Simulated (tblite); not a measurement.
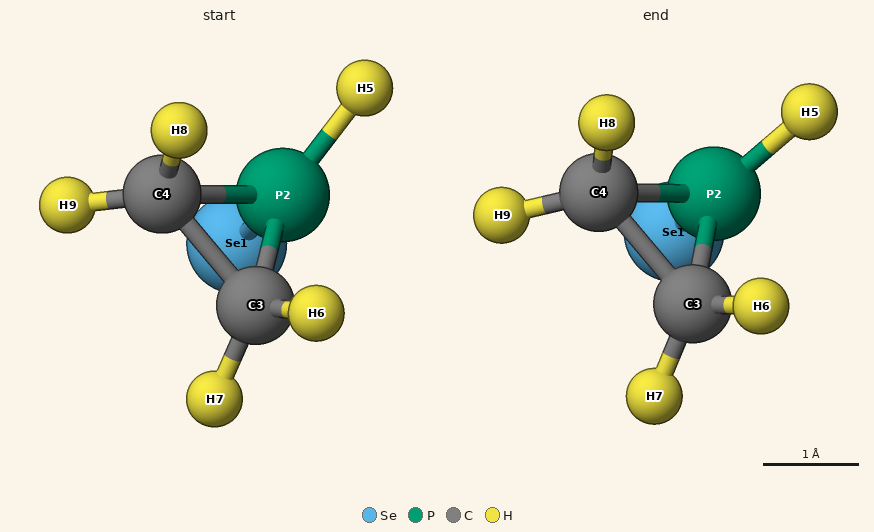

The structure of C$_{2}$H$_{5}$PSe before (left) and after (right) a relaxation, at one scale.

A ball-and-stick model, seen from a free direction.

Method: tblite, GFN2-xTB geometry optimisation, gas phase. 

**Describe what moved and what it gained.**

The energy falls by 0.335 eV in 38 geometry steps. The largest move after the best rigid fit is that of H5, 0.31 Å. By element the largest moves are H 0.31 Å, Se 0.19 Å, P 0.09 Å, C 0.03 Å. Some distances before and after: P2–C3 1.764 → 1.820 Å, P2–H5 1.430 → 1.391 Å, Se1–P2 2.045 → 2.084 Å, C3–H6 1.118 → 1.081 Å. Bond angles that change, for instance: C3–P2–H5 121.4° → 104.7°, H8–C4–H9 120.4° → 113.7°, Se1–P2–C3 119.1° → 125.8°.
